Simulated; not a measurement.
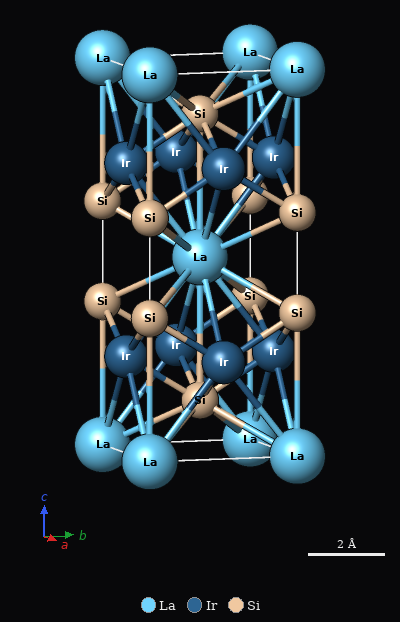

The input geometry (ball-and-stick view of the cell 2 times as large as that of the calculation, set on its symmetry axes, seen slightly off an axis). An atom can appear more than once, as a periodic image.

# LaIr₂Si₂: single-point calculation

LaIr₂Si₂ (I4/mmm, 5 atoms in the cell), computed with DFT, r2SCAN, plane waves, PAW, no spin polarisation.

The structure was built on a prototype by a generator; it need not be a known phase.

### The program's output
```
basis.fft_grid_basis auto: the FFT boxes are laid along the combinations [[1, 0, 1], [0, 1, 1], [0, 0, 1]] of the cell's own vectors, 4.127, 4.127 and 5.950 Å long. The dense box has 32×32×45 points. Along the cell's own vectors, as sized, it would have 45×45×45, 1.98 times as many. Of the 16 symmetry operations that the crystal satisfies within crystal.symmetry.tolerance (time reversal apart; of a slab, those that keep its plane) the dense box along the cell's own vectors carries 16, and the one as laid loses 12 of those. basis.fft_grid_basis: typed keeps the cell's own vectors: state it where this run's energies or levels are differenced outside the engine with another run's, or held beside a run that keeps those vectors.
Engine: dft, aarch64-unknown-linux-gnu
Pseudopotentials: kind: paw
Pseudopotential: La, paw, valence charge 11, recommended cutoff 500 eV (meta_gga), La.paw
Pseudopotential: Ir, paw, valence charge 17, recommended cutoff 500 eV (meta_gga), Ir.paw
Pseudopotential: Si, paw, valence charge 4, recommended cutoff 500 eV (meta_gga), Si.paw
Functional definition: r2SCAN
  parameter k0 = 0.174
  parameter k1 = 0.065
  parameter a1 = 4.9479
  exchange = r2scan_x(k0 = k0, k1 = k1, a1 = a1)
  correlation = r2scan_c
Crystal: 5 atoms, lattice volume = 88.294 Å³
Basis set: ecut = 500 eV, 2243 PW (Γ), FFT grids on a1+a3, a2+a3, a3, exchange–correlation on 128×128×180 points (64 copies of the dense FFT grid, shifted against one another)
Bands: 32, of which v1, the nominal top of the filled ones, is band 27 counted from 1 (26 counted from 0)
Symmetry: 16 space group operations
Space group: I4/mmm (ITA 139), of the structure as read, at distance tolerance 4.5e-5 Å
k-points: 102 of 1000
Non-local potential: La, projectors of the file, l = 0: 3, l = 1: 2, l = 2: 2, l = 3: 3
Non-local potential: Ir, projectors of the file, l = 0: 3, l = 1: 2, l = 2: 2, l = 3: 1
Non-local potential: Si, projectors of the file, l = 0: 2, l = 1: 2, l = 2: 2
PAW form: soft (Blöchl's): semilocal exchange-correlation on the pseudo side does not see the compensation charge
PAW frozen core: La, regenerated for the run's functional (the file was generated under x = pbe(κ = 0.804, μ = 0.2195149727645171), c = pbe(β = 0.06672455060314922))
PAW frozen core: Ir, regenerated for the run's functional (the file was generated under x = pbe(κ = 0.804, μ = 0.2195149727645171), c = pbe(β = 0.06672455060314922))
PAW frozen core: Si, regenerated for the run's functional (the file was generated under x = pbe(κ = 0.804, μ = 0.2195149727645171), c = pbe(β = 0.06672455060314922))
PAW one-centre angular grid: La, 974 points (default); XC on 160 Gauss nodes
PAW one-centre angular grid: Ir, 590 points (default); XC on 160 Gauss nodes
PAW one-centre angular grid: Si, 302 points (default); XC on 160 Gauss nodes
Initial density: superposition of atomic densities (neutral atoms: chi_scale 0, normalization atom), corrected by the library's trained network
Initial wavefunctions: pseudopotential atomic-orbital guess
Functional: x = r2scan, c = r2scan; τ floored in thin density (d = 2e-4 eV/Å³)
SCF iter   1: F=—  HF=-31445.788202 eV  |F-HF|=—  |Δ(HF+E_count)|=         —  Δρ=1.41e-2  dr2=3.68e-1  dr2_τ=1.61e-1  ethr=1.77e-3  ⟨swp⟩=6.8  Hψ=13633  notcnv=0
preconditioner: auto → Kerker (q_TF=auto, 2.506 Å⁻¹)  [metal: no gap  n_scr=32 (ndim 8)  ℏωp=23.4 eV  f_vac=0.000]
SCF iter   2: F=—  HF=-31445.849910 eV  |F-HF|=—  |Δ(HF+E_count)|=   6.17e-2  Δρ=5.18e-3  dr2=4.32e-2  dr2_τ=1.09e-2  ethr=6.95e-4  ⟨swp⟩=3.3  Hψ=5912  notcnv=0  defer=114
SCF iter   3: F=—  HF=-31445.848026 eV  |F-HF|=—  |Δ(HF+E_count)|=   1.88e-3  Δρ=2.40e-3  dr2=9.17e-3  dr2_τ=2.86e-4  ethr=8.16e-5  ⟨swp⟩=3.8  Hψ=4434  notcnv=0  defer=115
SCF iter   4: F=—  HF=-31445.847116 eV  |F-HF|=—  |Δ(HF+E_count)|=   9.09e-4  Δρ=5.35e-4  dr2=3.38e-4  dr2_τ=9.37e-6  ethr=1.73e-5  ⟨swp⟩=4.2  Hψ=5942  notcnv=0  defer=117
SCF iter   5: F=—  HF=-31445.847117 eV  |F-HF|=—  |Δ(HF+E_count)|=   7.39e-7  Δρ=1.17e-4  dr2=2.66e-5  dr2_τ=1.32e-6  ethr=6.38e-7  ⟨swp⟩=3.3  Hψ=5799  notcnv=0  defer=115
SCF iter   6: F=—  HF=-31445.847123 eV  |F-HF|=—  |Δ(HF+E_count)|=   5.46e-6  Δρ=3.52e-5  dr2=1.76e-6  dr2_τ=1.10e-7  ethr=5.02e-8  ⟨swp⟩=3.6  Hψ=5984  notcnv=0  defer=116
SCF iter   7: F=—  HF=-31445.847123 eV  |F-HF|=—  |Δ(HF+E_count)|=   3.77e-8  Δρ=8.28e-6  dr2=1.94e-7  dr2_τ=9.85e-9  ethr=3.31e-9  ⟨swp⟩=4.0  Hψ=5893  notcnv=0  defer=116
SCF iter   8: F=-31445.847123 eV  HF=-31445.847123 eV  |F-HF|=4.68e-9  |Δ(HF+E_count)|=   2.87e-9  Δρ=2.66e-6  dr2=1.63e-8  dr2_τ=1.94e-10  ethr=1.89e-10  ⟨swp⟩=9.1  Hψ=13774  notcnv=0
SCF 1 converged in 8 iterations: F = -31445.847123 eV  dr2 = 1.63e-8
  greatest PAW one-centre occupation: 1.000 electrons in one spin orbital (limit 2), on the Ir atom at site 2 (counted from 0), in its partial waves of l = 1
```

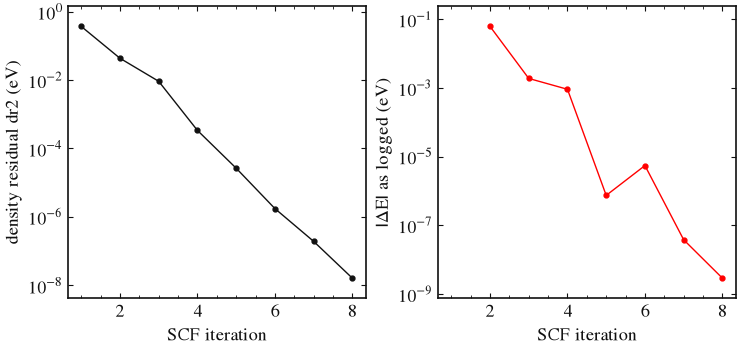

Convergence of the self-consistent field: density residual dr2 and size of the energy change against the SCF iteration. The residual falls at every step.

```
SCF converged after 8 iterations
Free energy (F): -31445.847123 eV
Harris-Foulkes:  -31445.847123 eV  (|F-HF|=4.68e-9)
Internal energy: -31445.847122 eV  (E = F + TS)
E sigma→0 (E₀):  -31445.847123 eV
Entropy (-TS):   -0.000001 eV (-0.000 meV/atom)
Fermi energy:    16.237520 eV
--- Per-component energies (eV) ---
  E_band       = -426.664414
  E_kinetic    = 1528.633970
  E_local      = -4357.806172  (includes V_loc(G=0)·N_el)
  E_nonlocal   = 289.584527
  E_hartree    = 1770.619152
  E_xc         = -750.938379
  E_vxc        = -934.698555  (∫ρ·V_xc dr)
  E_paw        = -24976.425721  (= ΣΔE_a)
  E_vpaw       = -547.955130  (= ΣTr[D̂ρ^β])
  E_aug_tail   = -0.000019  (compensation charges beyond the density's cutoff)
  E_vtau       = 54.344458  (kinetic-family band-sum trace: ∫τ·v_τ [+ j·A + Jᵃ·Aᵃ] dr)
  E_ewald      = -4948.796339
  E_core_change = -0.718141  (= ΣΔE_core)
  E_smearing   = -0.000001  (= −TS)
  E_closure    = 0.000000  (closes the sum)
  Σ components = -31445.847123   (vs F -31445.847123, Δ=0.00e0)
--- Forces (eV/Å), atoms counted from 1 ---
  atom   1  La    -0.00000000     0.00000000     0.00000000
  atom   2  Ir     0.00000000     0.00000000     0.00000000
  atom   3  Ir     0.00000000     0.00000000     0.00000000
  atom   4  Si     0.00000000     0.00000000     0.01578452
  atom   5  Si     0.00000000     0.00000000    -0.01578452
  max |Σ_I F_I| component: 4.16e-17 eV/Å
--- Stress (GPa, compression-positive) ---
        0.043810       0.000000       0.000000
        0.000000       0.043810       0.000000
       -0.000000      -0.000000       0.085263
  P = ⅓ Tr σ = 0.0576 GPa (0.576 kbar)
--- Band table (eV; the first three rows and the last of 102) ---
  k-point 0: bands = ["-78.2794", "-78.2605", "-34.7415", "-34.7415", "-34.5417", "-34.5417", "-34.4497", "-34.4042", "-17.2223", "-0.6734", "-0.5103", "-0.5103", "4.3060", "7.1787", "9.1928", "10.6495", "10.8729", "10.8729", "12.9617", "13.0924", "13.0924", "13.4363", "14.1088", "14.7948", "14.9118", "14.9118", "15.5178", "16.7548", "17.9402", "17.9402", "18.9469", "18.9866"]
  k-point 1: bands = ["-78.2785", "-78.2614", "-34.7440", "-34.7208", "-34.5636", "-34.5398", "-34.4475", "-34.4063", "-17.2169", "-0.6635", "-0.5771", "-0.5433", "4.5614", "7.2552", "9.3923", "10.5004", "10.9862", "11.0252", "12.2935", "12.4830", "13.5252", "13.7254", "14.0789", "14.5323", "14.5368", "14.8990", "15.5601", "16.9455", "17.3007", "18.1540", "19.0002", "19.0049"]
  k-point 2: bands = ["-78.2761", "-78.2638", "-34.7505", "-34.6663", "-34.6205", "-34.5349", "-34.4416", "-34.4118", "-17.2030", "-0.7160", "-0.6385", "-0.6286", "5.2098", "7.4460", "9.5029", "10.5160", "11.2568", "11.3702", "11.4460", "11.8031", "13.3966", "13.8236", "13.9769", "13.9956", "14.0671", "14.9431", "15.6748", "16.7023", "17.1592", "18.5668", "19.0155", "19.1132"]
  k-point 101: bands = ["-78.2794", "-78.2605", "-34.7415", "-34.7415", "-34.5417", "-34.5417", "-34.4500", "-34.4041", "-17.2175", "-0.8576", "-0.4954", "-0.4954", "5.4682", "6.0408", "9.6480", "10.5743", "10.5743", "10.6737", "11.6827", "12.4533", "12.8398", "12.8398", "14.8447", "15.8114", "15.8114", "16.0005", "16.7547", "17.8944", "18.4586", "18.6411", "18.7451", "18.7451"]
```

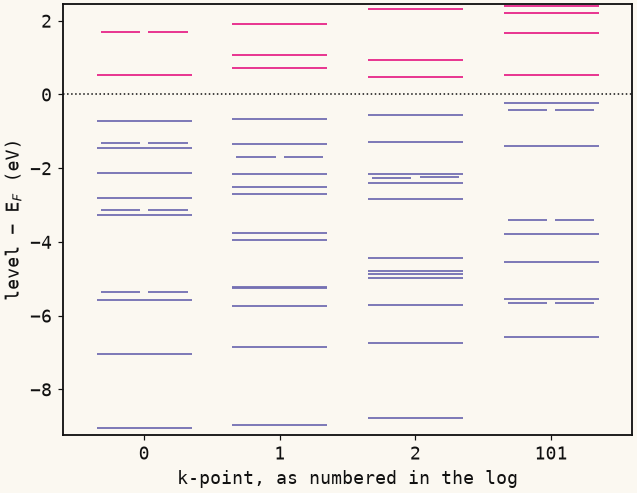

Kohn–Sham levels near the Fermi level (dotted) at the few k-points that the log prints; levels within 0.02 eV of each other stand side by side. The system is metallic on the full mesh.

The run was set up as follows.

### The input
```yaml
crystal:
  lattice:
    - [-2.0632634194, 2.0632634194, 5.1851770947]
    - [2.0632634194, -2.0632634194, 5.1851770947]
    - [2.0632634194, 2.0632634194, -5.1851770947]
  atoms:
    - { symbol: La, position: [0.0, 0.0, 0.0] }
    - { symbol: Ir, position: [0.75, 0.25, 0.5] }
    - { symbol: Ir, position: [0.25, 0.75, 0.5] }
    - { symbol: Si, position: [0.3703465388, 0.3703465388, 0.0] }
    - { symbol: Si, position: [0.6296534612, 0.6296534612, 0.0] }
basis:
  ecutwfc: 500
kpoints:
  mp_grid: { grid: [10, 10, 10] }
hamiltonian:
  xc: r2scan
scf:
  occupations: { method: tetrahedron_uncorrected }
output:
  forces: true
  eigenvalues: true
  stress: true
```

Run as:
```bash
dft run input.yaml --threads 8 --pin off --max-ram 14336MiB --backend cpu --events-out ev --progress --plain --runs-dir out
```

### Key numbers

```json
{"quantity": "outcome", "value": "converged"}
{"quantity": "space group (tolerance 0.01 Å)", "value": "I4/mmm (139)"}
{"quantity": "electrons treated", "value": "53"}
{"quantity": "free energy", "value": "−31445.8471 eV"}
{"quantity": "Fermi energy", "value": "16.238 eV"}
{"quantity": "gap on the k-point mesh", "value": "none (metallic)"}
{"quantity": "pressure", "value": "0.06 GPa"}
{"quantity": "largest force (length of the vector)", "value": "0.016 eV/Å"}
{"quantity": "hardware", "value": "8 threads of Arm Neoverse V2, 24 GiB of memory available, shared host"}
{"quantity": "wall time", "value": "5.2 s (CPU time 38 s)"}
{"quantity": "peak memory", "value": "0.85 GiB"}
```

### Remarks

Settings chosen away from the usual ones: scf.occupations.width removed; scf.occupations.method set to tetrahedron_uncorrected (from gaussian). Spin–orbit coupling is left out, which matters for Ir.
